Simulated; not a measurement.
# PtS₂ (slab): what the fields show

The calculation's input:

```
crystal:
  lattice:
    - [3.683, 0.0, 0.0]
    - [-1.8415, 3.1895715621, 0.0]
    - [0.0, 0.0, 32.0]
  atoms:
    - { symbol: Pt, position: [0.0, 0.0, 0.5] }
    - { symbol: S, position: [0.3333333333, 0.6666666667, 0.536796875] }
    - { symbol: S, position: [0.6666666667, 0.3333333333, 0.463203125] }
  periodic: [true, true, false]
basis:
  ecutwfc: 420
kpoints:
  mp_grid: { grid: [9, 9, 1] }
hamiltonian:
  xc: pbe
  dispersion: d3bj
scf:
  occupations: { method: gaussian, width: 0.02 }
output:
  forces: true
  stress: true
  eigenvalues: true
  write_density: true
  write_potential: true
  elf: true
  volumetric_format: npy
```

Run with:

```sh
dft run input.yaml --threads 1 --pin off --max-ram 3072MiB --backend cpu --events-out ev --progress --plain --runs-dir out
```

All numbers below come from DFT PBE+D3(BJ), scalar-relativistic, plane waves, PAW.

Core electrons are frozen (PAW), and the valence fields are smoothed inside the atomic spheres.

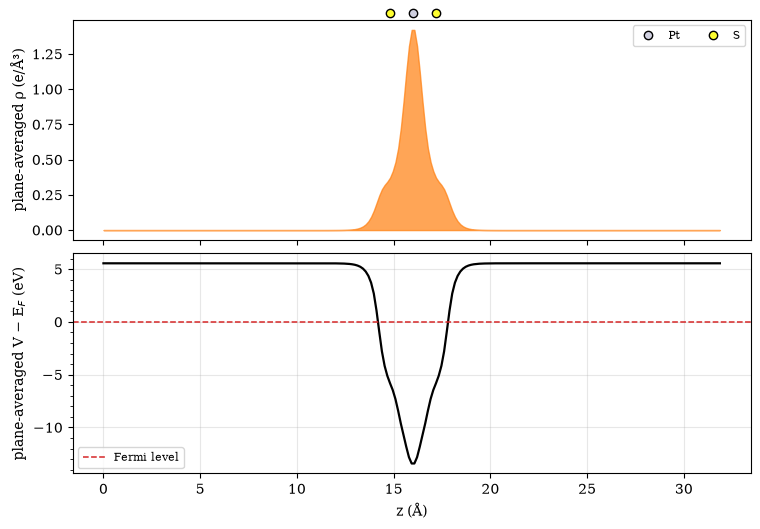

Figure 1. Plane average of the electrostatic potential energy of an electron and of the valence charge density (pseudo) across the slab. Circles mark the heights of the atoms.

How far above the Fermi level of the calculation is the vacuum level?

Answer. 5.6 eV. The slab has a gap, so the Fermi level lies inside it and this isn't a work function in the metallic sense.

How thick is the slab, and how wide the vacuum?

Answer. The outermost nuclei are 2.4 Å apart, in 3 atomic planes; the vacuum between periodic images is 29.6 Å wide.

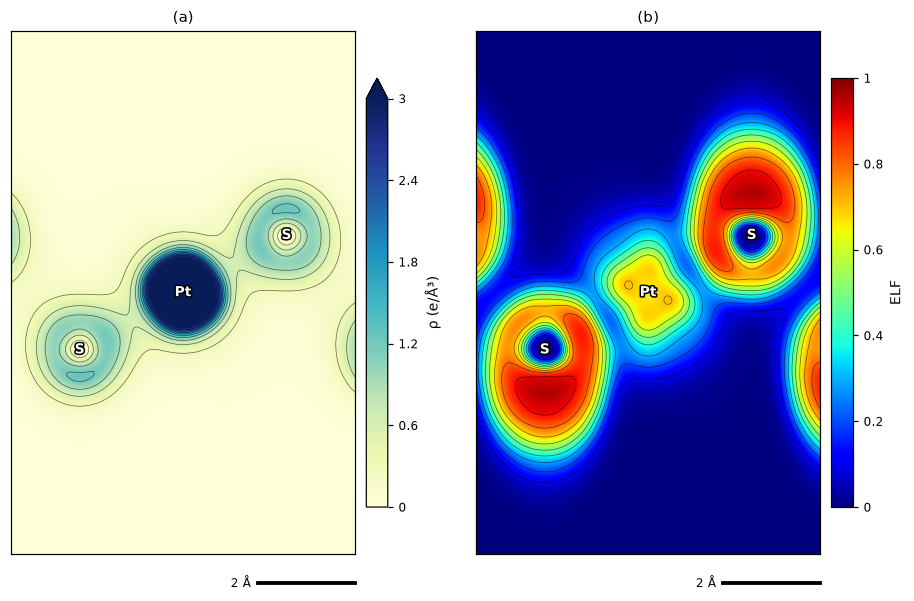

Figure 2. (a) valence charge density (pseudo); (b) ELF on the (110) plane of the calculation cell, a cut from vacuum to vacuum.

What does the map show?

Answer. The plane passes through Pt and S nuclei.
Pt–S (2.43 Å): the density is about 0.62 e/Å³ at the midpoint; the ELF peaks at about 0.90 in the valence shell of S, 0.8 Å from its nucleus, and is about 0.45 at the midpoint.
The density dies away to nearly zero in the vacuum.
The features right at Pt lie inside the PAW spheres, where the map follows smoothed inner orbitals and isn't to be read closely.

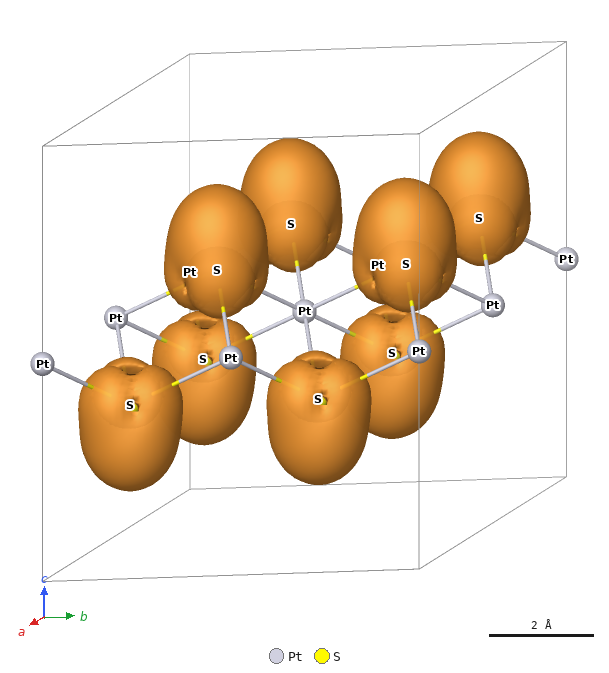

Figure 3. Isosurface of the ELF at 0.75 (orange), seen slightly off an axis. Core shells and regions of very low density are left out. Sticks mark near contacts.

What do the ELF domains correspond to?

Answer. The surface consists of two regions wrapped around S (the valence shell of each), counted in one cell of 3 atoms. Counts are for one cell; the picture repeats the cell along the surface.

Run time: the PBE+D3(BJ) single point behind this (3 atoms in its input) took 4.3 s of wall time on one thread of Intel Xeon 6975P-C (Granite Rapids), with a peak memory of 0.52 GiB. The host was shared, so the time is rough. The program was a development build.
